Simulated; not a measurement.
# C2H7Al (SMILES C[CH2][AlH2]): SVWN5/6-311+G(d,p)

Aim: the vertical ionisation energy of C2H7Al at SVWN5/6-311+G**, from 2 runs. 

Program for the calculation: unnamed code.

21 further runs of the same task are left out: 21 set aside as unsound or not needed. Runs told in other sessions of the task aren't counted.

## (1) The molecule

C2H7Al has 10 atoms, charge 0, and is taken as a singlet. SMILES: `C[CH2][AlH2]`. The shape is that of a PBE0-D4/def2-TZVP optimisation.

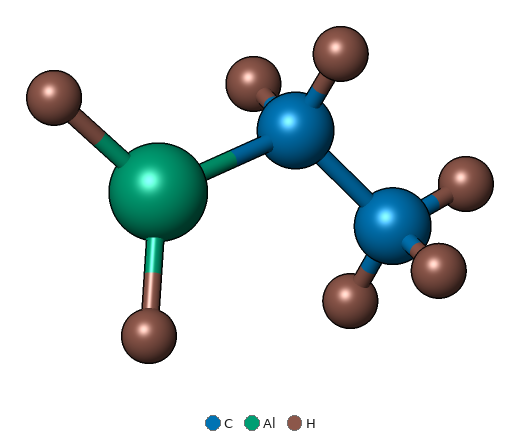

The structure, seen from a chosen angle (carbon blue, aluminium teal, hydrogen brown).

## (2) The energy at SVWN5/6-311+G(d,p)

Contents of in.yaml:

```yaml
basis:
  gaussian: {orbitals: 6-311+G_st__st_-spherical.json}
crystal:
  periodic: [false, false, false]
  atoms:
    - {symbol: C, position_ang: [-0.939200, 0.315000, -0.881100]}
    - {symbol: C, position_ang: [-0.218500, -0.592500, 0.114200]}
    - {symbol: Al, position_ang: [1.379400, 0.134900, 0.981700]}
    - {symbol: H, position_ang: [-1.818700, -0.166800, -1.319100]}
    - {symbol: H, position_ang: [-0.285500, 0.607100, -1.707400]}
    - {symbol: H, position_ang: [-1.279400, 1.241200, -0.410000]}
    - {symbol: H, position_ang: [0.075900, -1.534200, -0.370400]}
    - {symbol: H, position_ang: [-0.905800, -0.910100, 0.910700]}
    - {symbol: H, position_ang: [2.176600, -0.747600, 2.039500]}
    - {symbol: H, position_ang: [1.898300, 1.601800, 0.644700]}
hamiltonian: {xc: {name: SVWN5}}
accuracy: high
output: {orbitals: {seedname: orbitals}}
```

The basis set 6-311+G** is read from a file made from the Basis Set Exchange's data (not shown).

Command:

```console
$ dft run in.yaml --threads 1 --pin off --max-ram 2610MiB --events-out events.jsonl --progress --plain --runs-dir runs
```

Log:

```text
Warning: RAYON_NUM_THREADS=1 ignored (pool sized by the plan → 1); use --threads N
Functional definition: SVWN5
  name "SVWN5"
  exchange = slater_x
  correlation = vwn5_c
2258 factors; integrals over basis functions are off by at most 4.2e-9 eV
mean field evaluation 1: about -8719.3020 eV, gradient 8.1e1 eV
mean field evaluation 2: about -8629.4911 eV, gradient 1.6e2 eV
mean field evaluation 4: about -8735.1666 eV, gradient 6.0e0 eV
mean field evaluation 8: about -8735.2909 eV, gradient 2.1e-1 eV
mean field evaluation 16: about -8735.2910 eV, gradient 4.9e-6 eV
mean field -8735.29102285 eV, -321.0160240970 hartree, gradient 3.2e-8 eV, S^2 0.000000; 0 other end points of the search recorded, 0 dependent functions left out
reference -8735.29102949 eV, -321.0160243410 hartree; 16, 16 occupied and 100, 100 virtual orbitals, 2258 factors
Total energy: -8735.29102949 eV, -321.0160243410 hartree
```

It took 6 s on 1 thread of Arm Neoverse V1, shared host; peak memory 0.31 GiB.

## (3) The doublet cation, same level

Contents of molecule.yaml:

```yaml
crystal:
  periodic: [false, false, false]
  atoms:
    - {symbol: C, position_ang: [-0.939200, 0.315000, -0.881100]}
    - {symbol: C, position_ang: [-0.218500, -0.592500, 0.114200]}
    - {symbol: Al, position_ang: [1.379400, 0.134900, 0.981700]}
    - {symbol: H, position_ang: [-1.818700, -0.166800, -1.319100]}
    - {symbol: H, position_ang: [-0.285500, 0.607100, -1.707400]}
    - {symbol: H, position_ang: [-1.279400, 1.241200, -0.410000]}
    - {symbol: H, position_ang: [0.075900, -1.534200, -0.370400]}
    - {symbol: H, position_ang: [-0.905800, -0.910100, 0.910700]}
    - {symbol: H, position_ang: [2.176600, -0.747600, 2.039500]}
    - {symbol: H, position_ang: [1.898300, 1.601800, 0.644700]}
basis:
  gaussian:
    orbitals: 6-311+G_st__st_-spherical.json
total_charge: 1
magnetization:
  spin_polarized: true
  initial_magnetization: 1
hamiltonian:
  xc: {name: SVWN5}
accuracy: high
output: {orbitals: {seedname: orbitals}}
```

The basis set 6-311+G** is read from a file made from the Basis Set Exchange's data (not shown).

Command:

```console
$ dft run molecule.yaml --threads 1 --pin off --max-ram 2610MiB --events-out events.jsonl --progress --plain --runs-dir runs
```

Log:

```text
Warning: RAYON_NUM_THREADS=1 ignored (pool sized by the plan → 1); use --threads N
[... 4 set-up lines as earlier in the session ...]
2258 factors; integrals over basis functions are off by at most 4.2e-9 eV
mean field evaluation 1: about -8696.4470 eV, gradient 7.6e1 eV
mean field evaluation 2: about -8473.7024 eV, gradient 1.5e2 eV
mean field evaluation 4: about -8721.9576 eV, gradient 2.0e1 eV
mean field evaluation 8: about -8725.5416 eV, gradient 4.4e0 eV
mean field evaluation 16: about -8725.7279 eV, gradient 4.4e-2 eV
mean field evaluation 32: about -8723.5289 eV, gradient 9.0e-1 eV
mean field -8725.72797345 eV, -320.6645885134 hartree, gradient 2.5e-8 eV, S^2 0.751614; 4 other end points of the search recorded, 0 dependent functions left out
reference -8725.72798195 eV, -320.6645888260 hartree; 16, 15 occupied and 100, 101 virtual orbitals, 2258 factors
Total energy: -8725.72798195 eV, -320.6645888260 hartree
```

Wall time 10 s (1 thread of Arm Neoverse V1, shared host); peak memory 0.36 GiB.

## (4) Outcome

At SVWN5/6-311+G**:

```
                                          quantity          value
                      singlet C2H7Al: total energy  -321.01602 Eh
                       singlet C2H7Al: HOMO energy       -6.41 eV
                       singlet C2H7Al: LUMO energy       -2.33 eV
                     singlet C2H7Al: HOMO–LUMO gap        4.07 eV
                      doublet cation: total energy  -320.66459 Eh
doublet cation: HOMO energy (highest over α and β)      -12.62 eV
                              doublet cation: ⟨S²⟩          0.752
vertical ionisation energy (to the doublet cation)       9.563 eV
```

**Reading.** Removing an electron at fixed nuclei costs 9.56 eV (221 kcal/mol). −ε(HOMO) before ionisation, 6.41 eV, is 3.16 eV below this ionisation energy.
